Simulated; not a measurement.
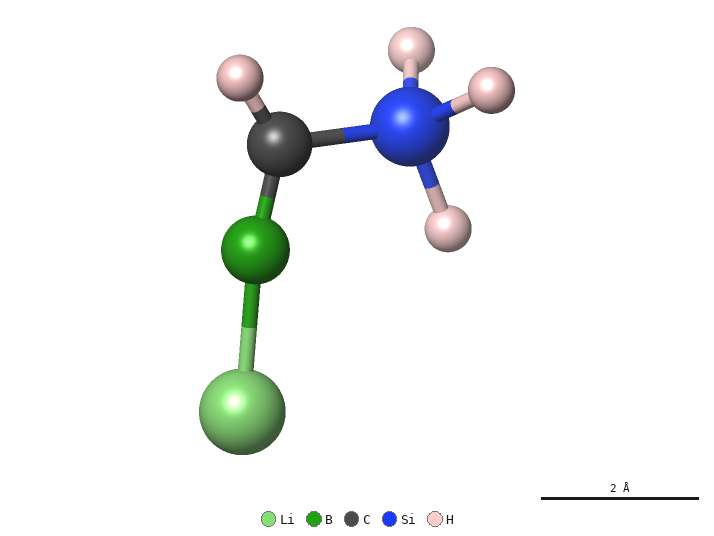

Ball-and-stick drawing of a structure.

The computed structure is the end point of a PBE0-D4/def2-TZVP optimisation. No frequency run is at hand to confirm it as a minimum.

Give the formula.

Answer. CH₄BLiSi, 8 atoms: 1 carbon, 4 hydrogen, 1 boron, 1 lithium and 1 silicon.

What is the point group of this geometry?

Answer. Cs.

How many sets of symmetry-equivalent atoms are there?

Answer. 7: 1 Li, 1 B, 1 C, 1 Si, 1 H, 2 H, 1 H.

How many bonds of each kind are drawn?

Answer. 3 Si–H, 1 B–Li, 1 C–H, 1 C–B, 1 C–Si. Sticks follow a distance rule.

The parts below concern this one geometry. Atoms keep their numbers from picture to picture.

**Geometry**

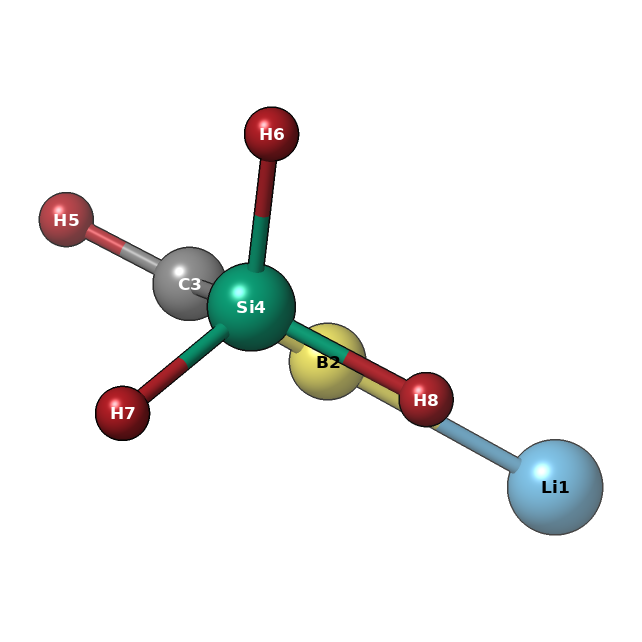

C3 lies behind Si4. The molecule seen a little off the Si4–C3 bond, Si4 in front. Distant atoms are faded towards the background colour. No frequency run is at hand to confirm it as a minimum.

What is the torsion angle H6–Si4–C3–B2? The sign is positive where the front bond must turn clockwise to cover the back bond.

Answer. 119°, anticlinal.

**Electronic properties**

No frequency run is at hand to confirm it as a minimum. Level of theory: RKS PBE0-D4/def2-TZVPP.

Give the LUMO energy (Kohn–Sham orbital) at this level.

Answer. −1.28 eV.

Estimate the dispersion correction.

Answer. −13.9 kJ/mol.

Estimate the HOMO energy (Kohn–Sham orbital).

Answer. −5.68 eV.

**Charges**

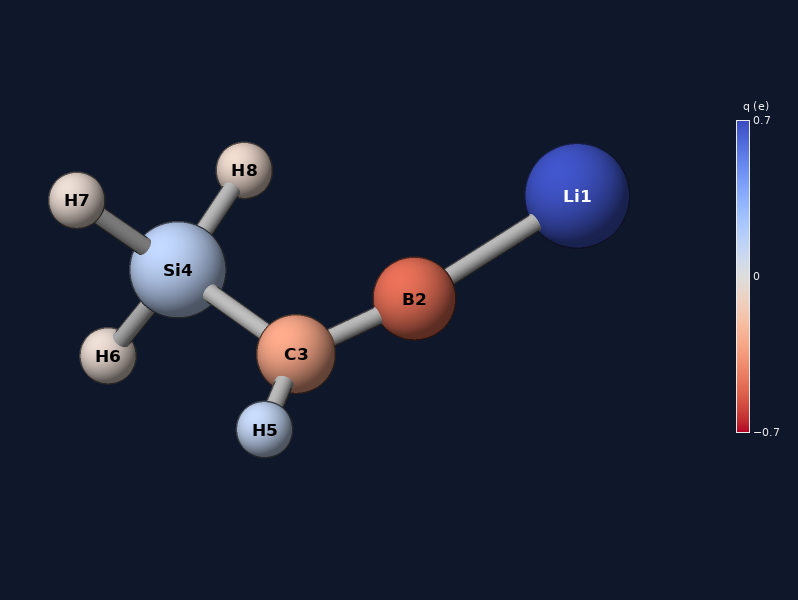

Atoms are coloured by their Mulliken charges. No frequency run is at hand to confirm it as a minimum. Properties computed with RKS PBE0-D4/def2-TZVP.

Give the Mulliken charges atom by atom.

| atom | value (e) |
| --- | --- |
| Li1 | 0.68 |
| B2 | −0.49 |
| C3 | −0.30 |
| Si4 | 0.16 |
| H5 | 0.13 |
| H6 | −0.05 |
| H7 | −0.05 |
| H8 | −0.07 |

**Dipole moment**

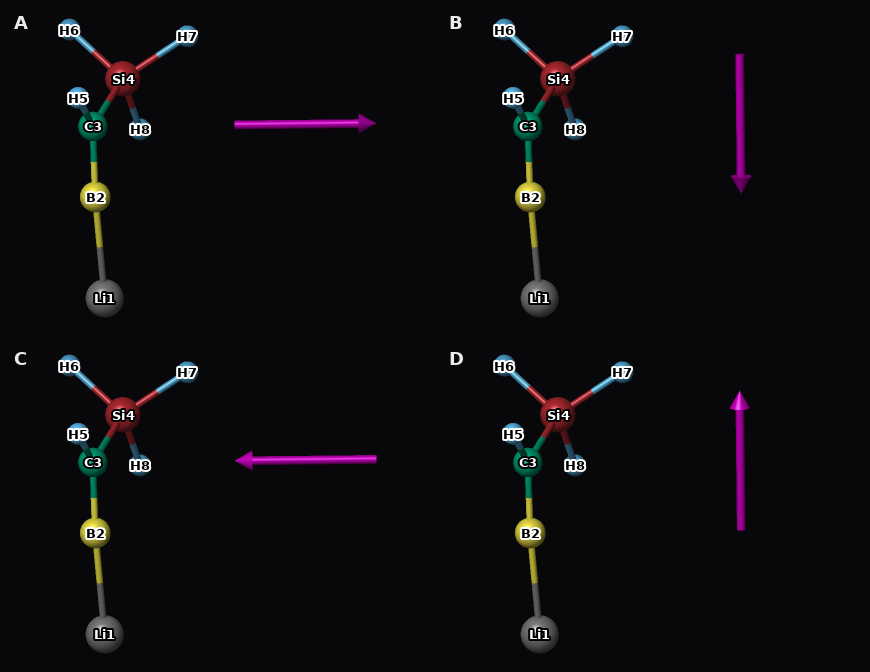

The same molecule four times, each with an arrow. No frequency run is at hand to confirm it as a minimum. Properties computed with RKS PBE0-D4/def2-TZVP.

Which arrow points along the dipole moment, from the negative to the positive end?

Answer. B. The dipole moment is 7.35 D; it points from the side of H6, H7 to the side of Li1 (the outermost atoms at the two ends).

Mulliken values depend strongly on the basis set and can even reverse the polarity of a bond.

Wall times with 8 atoms in the input: PBE0-D4/def2-TZVPP, 2.9 s; PBE0-D4/def2-TZVP, 29 s. They ran on 2 threads of Arm Neoverse V1. Launch command: `dft run in.yaml --threads 2 --pin off --events-out ev --progress --plain --max-ram 4352MiB`. This isn't a like-for-like benchmark. The hosts were shared, so the times are rough. The program was a development build.
